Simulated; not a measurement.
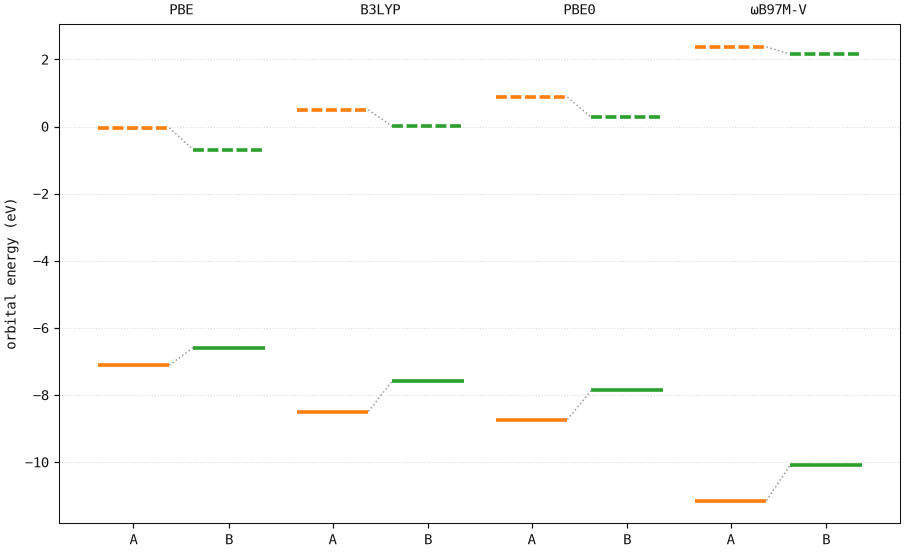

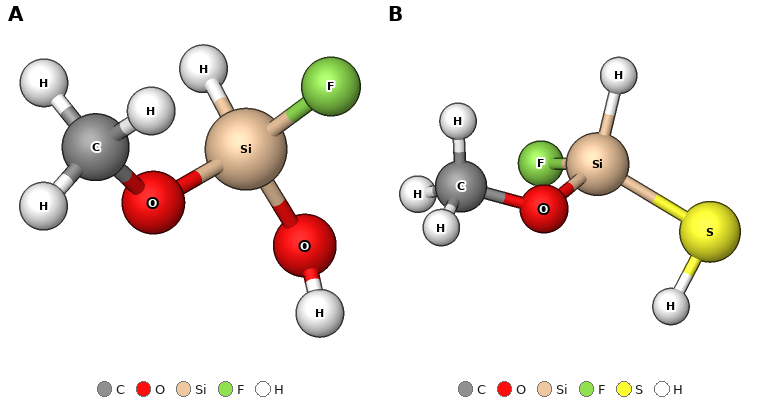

One change: A, CH₅FO₂Si (SMILES CO[Si@H](O)F), becomes B, CH₅FOSSi (SMILES CO[Si@H](F)S). OH on Si is replaced by SH. HOMO (solid) and LUMO (dashed) computed in def2-TZVPP at PBE0-D4/def2-TZVP geometries, both minima by their frequencies, gas phase. Empty levels above zero depend strongly on the basis.

What does the change do to HOMO and LUMO?

PBE: the HOMO rises by 0.52 eV, the LUMO falls by 0.65 eV, and the separation goes from 7.07 to 5.90 eV. B3LYP: the HOMO rises by 0.91 eV, the LUMO falls by 0.49 eV, and the separation goes from 8.99 to 7.59 eV. PBE0: the HOMO rises by 0.87 eV, the LUMO falls by 0.60 eV, and the separation goes from 9.60 to 8.14 eV. ωB97M-V: the HOMO rises by 1.07 eV, the LUMO falls by 0.21 eV, and the separation goes from 13.52 to 12.24 eV.

Do the functionals agree on the effect?

They agree on the direction for both levels; the HOMO shift lies between 0.52 and 1.07 eV and the LUMO shift between −0.65 and −0.21 eV, while the separations themselves differ by up to 6.4 eV between functionals.

Note: one conformer of each flexible molecule.
